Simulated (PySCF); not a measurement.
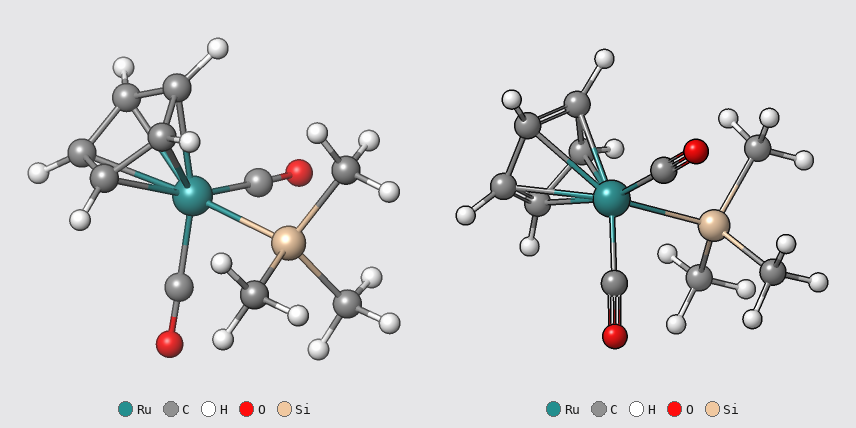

Both panels show the same species.

The species is neutral and a spin singlet. The computed structure is the end point of a PBE0-D3(BJ)/def2-SVP optimisation. No frequency run is at hand to confirm it as a minimum.

Give the formula.

C10H14O2RuSi, 28 atoms: 10 carbon, 14 hydrogen, 2 oxygen, 1 ruthenium and 1 silicon.

Write the SMILES.

C[Si](C)(C)[Ru+]1234(<-[C-]#[O+])(<-[C-]#[O+])<-[cH]5[cH]->1[cH]->2[cH-]->3[cH]->45

How many bonds of each kind are drawn?

14 C–H, 7 C–Ru, 5 C–C, 3 C–Si, 2 C–O, 1 Ru–Si.

The PBE0-D3(BJ)/def2-SVP geometry optimisation behind this (28 atoms in its input) needed 18 min of wall time on 2 threads of Intel Xeon Platinum 8259CL, with a peak memory of 2.6 GiB. The host was shared with other jobs.
